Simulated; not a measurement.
# Amorphous SnO₂: pair distribution functions

Amorphous SnO₂ at 6.17 g/cm³. The cell comes from a melt at 5000 K, run with the pair potential of Pedone and co-workers (2006) and cooled to 300 K at 50 K/ps. After that the atoms were relaxed with PBE in the fixed cell. At this density PBE finds a pressure of 1.7 GPa: the cell would rather grow. g(r) compares the number of pairs at each distance with that of a uniform spread of atoms; distances are smeared by 0.07 Å.

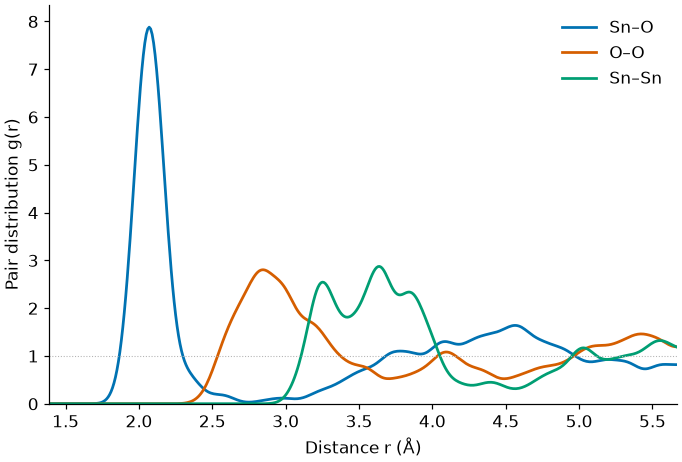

The Sn–O bonds average 2.11 Å, with a spread of 0.12 Å. Any cutoff between 2.63 and 2.83 Å counts the same neighbours: 5.81 for each Sn atom on average. Beyond 5.7 Å, half the width of the box, the cell's own copies would show.

Unless a measurement is named, the values are calculated.

Cost of the run (relaxation of atoms, PBE, SnO2, 108 atoms, k-mesh 1×1×1, cutoff 420 eV): 84 s of wall time on 4 threads of AMD EPYC 9R45 (Zen 5), shared host.
